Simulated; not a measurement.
**Na3Ru: a trial structure relaxed**

Aim: relax Na3Ru from this start, TiAl3 (D0_22) type (I4/mmm, No. 139), and see where it ends.

Program: an electronic-structure code. Level of theory: DFT r2SCAN, scalar-relativistic, plane waves, PAW. These are calculated values, not measurements.

1 further run of the same task is left out (it didn't finish).

## Step 1: The structure to begin with

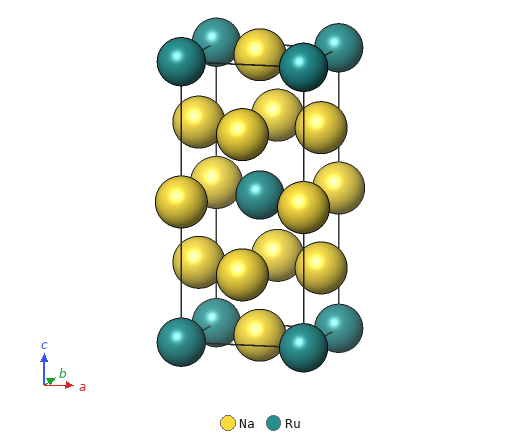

Start, viewed slightly off an axis; sodium yellow, ruthenium teal. Atoms on the faces are drawn again on the opposite ones. The cell drawn here is the conventional one.

Coordinates:

```cif
data_structure
_symmetry_space_group_name_H-M 'P 1'
_symmetry_Int_Tables_number 1
_cell_length_a 5.3832
_cell_length_b 5.3832
_cell_length_c 5.3832
_cell_angle_alpha 135.550
_cell_angle_beta 135.550
_cell_angle_gamma 64.676
_cell_volume 75.43
loop_
_atom_site_label
_atom_site_type_symbol
_atom_site_fract_x
_atom_site_fract_y
_atom_site_fract_z
_atom_site_occupancy
Na1 Na 0.50000 0.50000 0.00000 1
Na2 Na 0.25000 0.75000 0.50000 1
Na3 Na 0.75000 0.25000 0.50000 1
Ru1 Ru 0.00000 0.00000 0.00000 1
```

## Step 2: Probe: one point at the start

File input.yaml:

```yaml
crystal:
  lattice:
    - [-2.0361589673, 2.0361589673, 4.5483031478]
    - [2.0361589673, -2.0361589673, 4.5483031478]
    - [2.0361589673, 2.0361589673, -4.5483031478]
  atoms:
    - { symbol: Na, position: [0.5, 0.5, 0.0] }
    - { symbol: Na, position: [0.25, 0.75, 0.5] }
    - { symbol: Na, position: [0.75, 0.25, 0.5] }
    - { symbol: Ru, position: [0.0, 0.0, 0.0] }
basis:
  ecutwfc: 500
kpoints:
  mp_grid: { grid: [6, 6, 6] }
hamiltonian:
  xc: r2scan
scf:
  occupations: { method: gaussian, width: 0.1 }
  lower_state_search: "off"
output:
  forces: true
  stress: true
  eigenvalues: true
```

The run is started by

```bash
> dft run input.yaml --threads 1 --pin off --max-ram 2560MiB --backend cpu --events-out ev --progress --plain --runs-dir out
```

Output (excerpt; [...] marks lines left out):

```text
Warning: RAYON_NUM_THREADS=1 ignored (pool sized by the plan → 1); use --threads N
[...]
Pseudopotentials: kind: paw
Pseudopotential: Na, paw, valence charge 9, recommended cutoff 500 eV (meta_gga), Na.paw
Pseudopotential: Ru, paw, valence charge 16, recommended cutoff 500 eV (meta_gga), Ru.paw
Functional definition: r2SCAN
[...]
Crystal: 4 atoms, lattice volume = 75.428 Å³
Basis set: ecut = 500 eV, 1945 PW (Γ), exchange–correlation on 160×160×160 points (64 copies of the dense FFT grid, shifted against one another)
Bands: 26, of which v1, the nominal top of the filled ones, is band 22 counted from 1 (21 counted from 0)
Symmetry: 16 space group operations
[...]
SCF converged after 9 iterations
Free energy (F): -10352.572747 eV
[...]
E sigma→0 (E₀):  -10352.555034 eV
Entropy (-TS):   -0.035425 eV (-8.856 meV/atom)
Fermi energy:    7.156275 eV
[...]
--- Forces (eV/Å), atoms counted from 1 ---
  atom   1  Na    -0.00000000     0.00000000    -0.00000000
  atom   2  Na    -0.00000000     0.00000000     0.00000000
  atom   3  Na     0.00000000    -0.00000000     0.00000000
  atom   4  Ru    -0.00000000     0.00000000    -0.00000000
[...]
--- Stress (GPa, compression-positive) ---
        5.743087       0.000000       0.000000
        0.000000       5.743087       0.000000
        0.000000       0.000000       4.219223
  P = ⅓ Tr σ = 5.2351 GPa (52.351 kbar)
--- Band table (eV; the first three rows and the last of 30) ---
[... band rows left out ...]
[...]
```

Run time: 5.5 s. Hardware: 1 thread of Intel Xeon 6975P-C (Granite Rapids), shared host; peak memory 0.71 GiB.

Read-out: pressure 5.2 GPa, largest force 0.00 eV/Å, gap on this mesh none (metal). With stress or forces this large, a rough relaxation on a coarse mesh goes ahead of the careful one.

(Part 1 of 3 ends here.)
